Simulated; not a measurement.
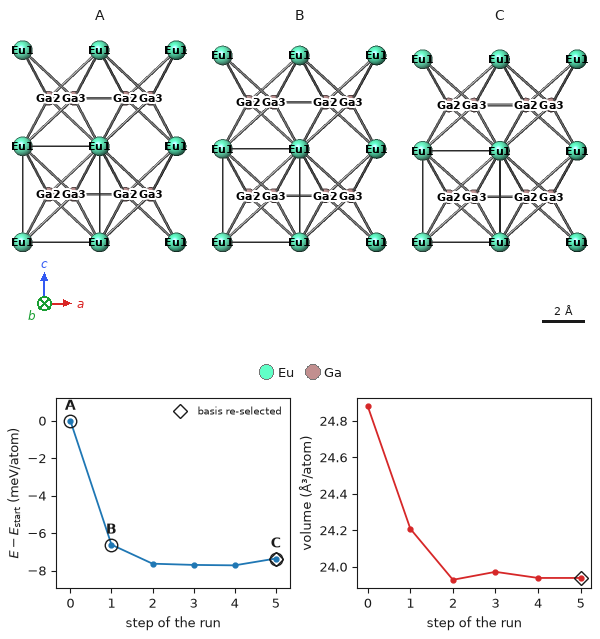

Frames of a relaxation of a crystal of EuGa$_{2}$ (a generated structure, set up in P6/mmm), marked on the history of the run. A ball-and-stick model of the cell of the calculation, repeated 2 × 1 × 2 with one cell outlined, seen along the b axis.

All numbers below come from DFT PBE, scalar-relativistic, plane waves, PAW; settings changed.

Input
```yaml
crystal:
  lattice:
    - [4.3016554, 0.0, 0.0]
    - [-2.1508277, 3.72534286, 0.0]
    - [0.0, 0.0, 4.65766928]
  atoms:
    - { symbol: Eu, position: [0.0, 0.0, 0.0], spin: 7.45 }
    - { symbol: Ga, position: [0.3333333333, 0.6666666667, 0.5] }
    - { symbol: Ga, position: [0.6666666667, 0.3333333333, 0.5] }
basis:
  ecutwfc: 420
kpoints:
  mp_grid: { grid: [9, 9, 8] }
hamiltonian:
  xc: pbe
scf:
  occupations: { method: gaussian, width: 0.05 }
  lower_state_search: "off"
  mixing: { preconditioner: kerker_dos }
output:
  forces: true
  eigenvalues: true
  stress: true
magnetization:
  spin_polarized: true
relax:
  adjacent_minimum: "off"
  f_tol: 0.005
  max_steps: 80
  cell: { stress_tol: 0.05 }
```

Run as
```bash
dft run input.yaml --threads 8 --pin off --max-ram 14336MiB --backend cpu --events-out ev --progress --plain --runs-dir out
```

### Describe the path.

Over 4 accepted moves (5 points after the start) the energy falls by 7.4 meV per atom. All forces vanish by symmetry, so only the cell relaxes. Pressure: −1.06 GPa at the start and −0.01 GPa at the end. At 1 point the geometry stayed and the basis and grid were re-selected for the new cell (energy shift of 0.4 meV per atom at most each time). The atoms keep their places relative to the cell (all moves are under 0.005 Å). The volume changes by −3.8 %, with a = b 4.302 → 4.322 Å (+0.5 %), c 4.658 → 4.438 Å (−4.7 %). Some distances before and after: Eu1–Ga2 3.405 → 3.340 Å, Ga2–Ga3 2.484 → 2.496 Å. The space group stays P6/mmm (No. 191). The run took 19 s on 8 threads of Arm Neoverse V1 (shared host), peak memory 0.62 GiB. From step 0 to 1: volume −2.7 %, energy −6.6 meV per atom. From step 1 to 5: volume −1.1 %, energy −0.7 meV per atom.

Limits of the set-up: 4f states are treated without a Hubbard U.
